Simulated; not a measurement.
# LiMgBr3 (model cell, started as cubic perovskite with Mg in the octahedra): a soft mode frozen in, part 3 of 3

Which phase does LiMgBr3 (model cell, started as cubic perovskite with Mg in the octahedra) fall into along its unstable mode, and how much energy does it gain?

DFT PBEsol, scalar-relativistic, plane waves, PAW; PAW set soft_1.

So far. Step 5 (Energy along the mode, all amplitudes (two of the runs …): The lowest of the steps tried is the last one, at 0.6 Å, 26.9 meV/atom below the parent; the bottom of the well need not coincide with a step. Step 7 (The new phase in its own primitive cell): The largest force component left is 0.24 meV/Å and the pressure is 0.001 GPa, within the tolerances set. The cell now holds 29.64 Å³/atom. The relaxed cell has a = 5.345, c = 5.188 Å (conventional setting).

The structure was built from a prototype and need not be the compound's stable phase.

### 8. Modes of the new phase

A relaxed structure may still be a saddle point, so its zone-centre modes are computed. The response to a homogeneous field gives the Born charges and the dielectric tensor.

The input, input.yaml:

```yaml
crystal:
  lattice:
    - [5.3450105373, 0.0, 0.0]
    - [0.0, 5.3450105373, 0.0]
    - [0.0, 0.0, 5.1882669135]
  atoms:
    - { symbol: Li, position: [0.0, 0.0, 0.4129132136] }
    - { symbol: Mg, position: [0.5, 0.5, 0.4245721509] }
    - { symbol: Br, position: [0.5, 0.0, 0.4224901308] }
    - { symbol: Br, position: [0.5, 0.5, 0.9239401224] }
    - { symbol: Br, position: [0.0, 0.5, 0.4224901308] }
kpoints:
  mp_grid: { grid: [6, 6, 6] }
hamiltonian:
  xc: pbesol
  pseudopotentials: { kind: paw, paw: { folder: soft_1 }, xc_functional: pbe }
scf:
  occupations: { method: fixed }
output:
  eigenvalues: true
phonons:
  method: dfpt
  dielectric: true
  rigid_motions: translations
```

The run is started by

```sh
dft run input.yaml --threads 8 --pin off --max-ram 16384MiB --backend cpu --events-out ev --progress --plain --runs-dir out
```

Numbers of over 12 decimals in the logs are rounded to 6 here.

What it wrote:

```text
[...]
Crystal: 5 atoms, lattice volume = 148.224 Å³
Basis set: ecut = 420 eV, 2913 PW (Γ), exchange–correlation on 72×72×72 points (8 copies of the dense FFT grid, shifted against one another)
Bands: 22, of which v1, the nominal top of the filled ones, is band 17 counted from 1 (16 counted from 0)
Symmetry: 8 space group operations
k-points: 112 of 216 (irreducible under 1 space group operation, time reversal used)
[...]
SCF iter   1: F=—  HF=-10331.663228 eV  |F-HF|=—  |Δ(HF+E_count)|=         —  Δρ=3.48e-2  dr2=1.30e0  ethr=3.10e-3  ⟨swp⟩=4.6  Hψ=11190  notcnv=0  defer=297
[...]
SCF iter  10: F=-10331.260726 eV  HF=-10331.260726 eV  |F-HF|=5.46e-12  |Δ(HF+E_count)|=  5.24e-10  Δρ=8.20e-8  dr2=1.29e-11  ethr=1.00e-12  ⟨swp⟩=14.7  Hψ=17627  notcnv=0
SCF 1 converged in 10 iterations: F = -10331.260726 eV  dr2 = 1.29e-11
[...]
DFPT response loops at Γ: preconditioner auto → none (the input reference at scf.mixing.eps_inf says where Resta's filter doesn't serve); β = 0.50; Broyden in place of MSR1
── the response to a field inside a basis, on 6×6×6 k-points: an SCF that follows is theirs, and a resumed run solves both again ──
Bands: 18, of which v1, the nominal top of the filled ones, is band 17 counted from 1 (16 counted from 0)
k-points: 18 of 216 (time reversal used)
[...]
Eigensolver: Dense (18 Hₖ)
SCF iter   1: F=—  HF=-10331.255535 eV  |F-HF|=—  |Δ(HF+E_count)|=         —  Δρ=4.74e-5  dr2=6.98e-7  ethr=1.00e-1
[...]
SCF iter   3: F=-10331.255539 eV  HF=-10331.255539 eV  |F-HF|=6.99e-9  |Δ(HF+E_count)|=   1.21e-6  Δρ=1.64e-6  dr2=5.27e-9  ethr=6.76e-10
SCF 1 converged in 3 iterations: F = -10331.255539 eV  dr2 = 5.27e-9
[...]
SCF converged after 10 iterations
Free energy (F): -10331.260726 eV
[...]
Internal energy: -10331.260726 eV  (E = F + TS)
E sigma→0 (E₀):  -10331.260726 eV
Fermi energy:    1.525306 eV
[...]
--- Band table (eV; the first three rows and the last of 112) ---
  k-point 0: bands = [... 13 lower, 0.2667, 0.6810, 1.1077, 1.1077, 3.8591, 5.4519, 7.6734, 8.4120, ... 1 higher]
  k-point 1: bands = [... 13 lower, 0.2187, 0.3250, 0.9697, 0.9697, 4.3897, 5.6652, 7.7298, 8.3596, ... 1 higher]
  k-point 2: bands = [... 13 lower, -0.3026, 0.1263, 0.6920, 0.6920, 5.5090, 6.1716, 7.8536, 7.9119, ... 1 higher]
  k-point 111: bands = [... 13 lower, 0.2478, 0.3023, 1.5253, 1.5253, 5.8211, 6.5228, 6.5228, 7.3736, ... 1 higher]
--- Phonons (Γ-DFPT): 9 representative perturbations + reference, on 112 of 216 k-points (Σ response iterations 29) ---
  k mesh reduced under 1 symmetry operation, with k and −k counted as one. Each operation leaves every solved perturbation unchanged. A smaller set is not considered because the run solves the response to a homogeneous field
  ASR residual: 5.035e-4 → 0.000e0 eV/Å²; symmetrization residual: 3.442e-6 eV/Å²
  ASR residual per site (eV/Å²): 1.77e-4 5.03e-4 6.53e-5 1.07e-4 6.53e-5
[...]
ε∞ (high-frequency dielectric tensor):
        3.081100     0.000000    -0.000000
        0.000000     3.081100     0.000000
       -0.000000     0.000000     2.988381
  ε⁰ (static dielectric tensor: ions relaxed, cell fixed):
       12.091641     0.000000     0.000000
        0.000000    12.091641     0.000000
        0.000000     0.000000    88.128198
  ε⁰ − ε∞ (ionic part):
        9.010541     0.000000     0.000000
        0.000000     9.010541     0.000000
        0.000000     0.000000    85.139817
  softest optical mode at Γ: 8.70 cm⁻¹; the repairs (sum rule, projections) moved no ω² at Γ by more than (2.99 cm⁻¹)²
  Born effective charges Z* (e; rows j = field, columns β = displacement):
    site 0:
         1.39531    0.00000   -0.00000
         0.00000    1.39531    0.00000
        -0.00000    0.00000    0.61598
    site 1:
         2.36722    0.00000   -0.00000
         0.00000    2.36722    0.00000
        -0.00000    0.00000    2.49862
    site 2:
        -1.20372    0.00000    0.00000
         0.00000   -1.92224    0.00000
        -0.00000    0.00000   -0.40851
    site 3:
        -0.63656    0.00000    0.00000
         0.00000   -0.63656    0.00000
         0.00000    0.00000   -2.29757
    site 4:
        -1.92224    0.00000   -0.00000
         0.00000   -1.20372    0.00000
        -0.00000    0.00000   -0.40851
  Z* charge neutrality: 1.650e-3 e pre-enforcement
  solved inside a basis spanned on kpoints, on 6×6×6 k-points, its susceptibility summed on 10×10×10: ε∞ is read to err by 7.0e-3, Z* by 1.1e-2 e (field_mesh: kpoints solves on kpoints); Z* is corrected for what the basis lacks
  optical modes at Γ without the LO–TO term, one row a degenerate level:
      ω (cm⁻¹)  modes    IR ((D/Å)²/amu)
          8.70      1             0.4189
         40.08      2             0.6101
         44.56      1             0.0000
         73.11      1             1.3227
         90.21      2             1.5019
        189.36      2            24.6597
        201.68      2             0.0151
        231.36      1             7.0664
  optical modes at Γ + LO–TO along q̂ = [1.0000, 0.0000, 0.0000]:
      ω (cm⁻¹)  modes    IR ((D/Å)²/amu)
          8.70      1             0.4189
         40.08      1             0.3051
         44.56      1             0.0000
         45.18      1             0.0278
         73.11      1             1.3227
         90.21      1             0.7509
         96.50      1             0.0809
        189.36      1            12.3298
[...]
optical modes at Γ + LO–TO along q̂ = [0.0000, 1.0000, 0.0000]:
      ω (cm⁻¹)  modes    IR ((D/Å)²/amu)
[...]
201.68      1             0.0001
        201.68      1             0.0076
        231.36      1             7.0664
        311.13      1            13.2846
  optical modes at Γ + LO–TO along q̂ = [0.0000, 0.0000, 1.0000]:
      ω (cm⁻¹)  modes    IR ((D/Å)²/amu)
         27.24      1             0.0427
         40.08      2             0.6101
         44.56      1             0.0000
         90.21      2             1.5019
         97.15      1             0.4935
        189.36      2            24.6597
        201.68      2             0.0151
        301.96      1             8.2717
```

Wall time 50 s (8 threads of Arm Neoverse V2, shared host); peak memory 1.7 GiB; 6 min of CPU time.

This step gave:

```yaml
sum_rule_residual_before_enforcement: 5.03e-4 eV/Å²
miss_of_the_charge_sum_rule: 0.001650 e
estimated_error_of_the_dielectric_tensor: 0.007016
estimated_error_of_the_born_charges: 0.01144 e
point_group: 4mm
highest_optical_mode_at_the_zone_centre_no_lo_to_term: 231.4 cm⁻¹
lowest_optical_zone_centre_mode: 8.7 cm⁻¹
mean_high_frequency_dielectric_constant: 3.050
largest_born_charge_third_of_the_trace: 2.411 e
mean_static_dielectric_constant: 37.44
top_of_the_zone_centre_spectrum_with_the_field: 311.1 cm⁻¹
```

Without the LO-TO term. Patterns of degenerate modes are one choice out of their space. Modes at Γ, with each element's share of the kinetic energy:

```tsv
mode	frequency (cm⁻¹)	symmetry	Li %	Mg %	Br %
1	0.0	acoustic	3	9	88
2	0.0	acoustic	3	9	88
3	0.0	acoustic	3	9	88
4	8.7	A1	78	8	14
5	40.1	E	3	2	95
6	40.1	E	3	2	95
7	44.6	B1	0	0	100
8	73.1	A1	20	19	61
9	90.2	E	1	27	72
10	90.2	E	1	27	72
11	189.4	E	54	24	22
12	189.4	E	54	24	22
13	201.7	E	40	37	23
14	201.7	E	40	37	23
15	231.4	A1	0	63	37
```

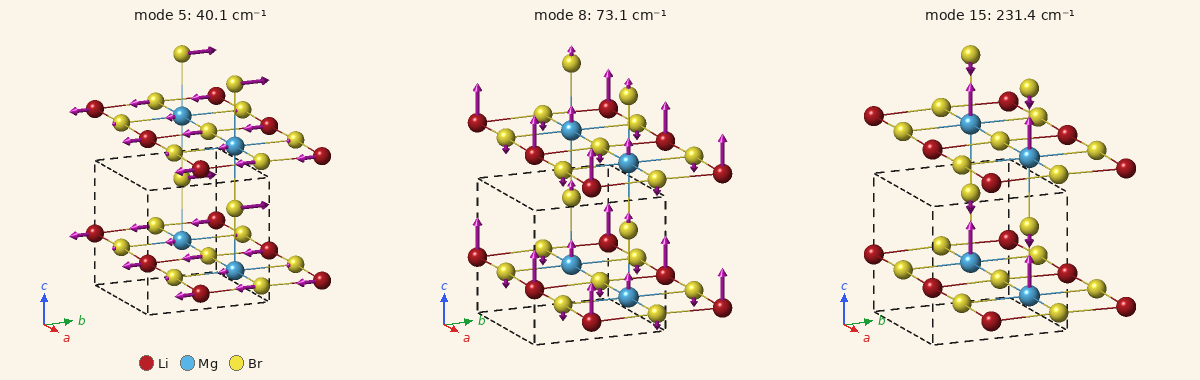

Displacement patterns of modes 5, 8 and 15 at Γ; arrows are exaggerated. 2×1×2 cells are drawn. Some periodic images of atoms are drawn too.

Optical modes at the zone centre, without and with the macroscopic field of the longitudinal modes; each column is sorted by frequency, so a row need not hold one and the same mode. Modes with and without the field, by row:

```tsv
rank among optical modes	no field (cm⁻¹)	q along (1, 0, 0) (cm⁻¹)	q along (0, 0, 1) (cm⁻¹)
1	8.7	8.7	27.2
2	40.1	40.1	40.1
3	40.1	44.6	40.1
4	44.6	45.2	44.6
5	73.1	73.1	90.2
6	90.2	90.2	90.2
7	90.2	96.5	97.2
8	189.4	189.4	189.4
9	189.4	201.7	189.4
10	201.7	201.7	201.7
11	201.7	231.4	201.7
12	231.4	311.1	302
```

Born charge (rows field, columns displacement) (e), principal values of the symmetric part by kind of site:

```tsv
atom	atoms with these values	low	middle	high	mean
Li1	1	0.62	1.40	1.40	1.14
Mg2	1	2.37	2.37	2.50	2.41
Br3	2	-1.92	-1.20	-0.41	-1.18
Br4	1	-2.30	-0.64	-0.64	-1.19
```

In full for Br4:

```
-0.64  0.00  0.00
 0.00 -0.64  0.00
 0.00  0.00 -2.30
```

High-frequency dielectric tensor:

```
3.08 0.00 0.00
0.00 3.08 0.00
0.00 0.00 2.99
```

Static dielectric tensor (ions relaxed, fixed cell):

```
12.09  0.00  0.00
 0.00 12.09  0.00
 0.00  0.00 88.13
```

Transverse modes. Lines of the infrared spectrum (strongest = 100):

```tsv
position (cm⁻¹)	label	relative intensity
9	A1	1.7
40	E	2.5
45	B1	0.0
73	A1	5.4
90	E	6.1
189	E	100
202	E	0.1
231	A1	29
```

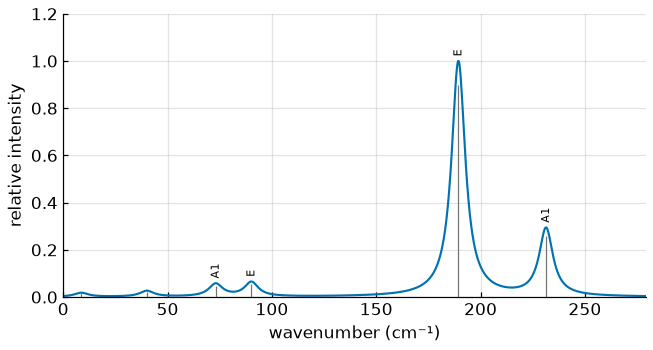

The infrared spectrum, broadened with Lorentzians of width 8 cm⁻¹; bars mark the lines.

Before it was imposed, the acoustic sum rule was missed by 5.0e-4 eV/Å² and the charge sum rule by 0.0017 e. Small misses are needed for a sound result but don't prove that mesh and cutoff are converged. The lowest optical mode is real, 8.7 cm⁻¹.

### 9. Summary of results

| Property | Result |
| --- | --- |
| unstable mode of the parent | q = (0, 0, 0), 176i cm⁻¹ |
| depth at the lowest point sampled | 26.9 meV/atom |
| largest atomic shift at that point | 0.6 Å |
| space group reached (within 0.01 Å) | P4mm |
| energy gained over the parent (first relaxation, on the mesh of the frozen mode) | 112 meV/atom |
| volume per atom, phase reached | 29.6 Å³ |
| gap on the k-mesh, phase reached | 2.33 eV |
| lowest optical zone-centre mode, phase reached | 8.7 cm⁻¹ |
| highest optical mode at the zone centre (no LO-TO term), phase reached | 231 cm⁻¹ |

What this shows: Along this mode the structure falls into P4mm, 112 meV/atom below the parent. At the parent's cell the well is 26.94 meV/atom deep on the steps tried, with its lowest point at a shift of 0.6 Å. That is the last step tried, so the steps alone don't bracket the bottom of the well. Relaxing atoms and cell changes the gain by +85.01 meV/atom against the lowest step (energies at zero smearing). Most of the total comes from this relaxation. The new phase has no imaginary mode at the zone centre of its cell; other wavevectors were not checked. Of the 6 patterns followed to their end from this parent, this one ends 65.1 meV/atom above the lowest, Imma. Another end point lies within 1 meV/atom; how such a difference moves with mesh and cutoff was not tested. Each path keeps the symmetry of its pattern, so a lower phase may lie along a pattern not tried. An optical mode within 15 cm⁻¹ of zero is at the mercy of small errors in the force constants, and even its sign is uncertain. The PAW files were made for PBE and serve the other functionals too. The starting cell was built on a prototype and not taken from a measurement, so the phase need not exist.

[Logs are printed without paths, hosts, clocks, repeated set-up lines and the standing remarks that a program may print on its own settings, such as how far it seeks lower states.]

[Hosts, paths, dates, database ids (printed as entryN), source tags and the programs' standing remarks are cut or masked in the printed files.]
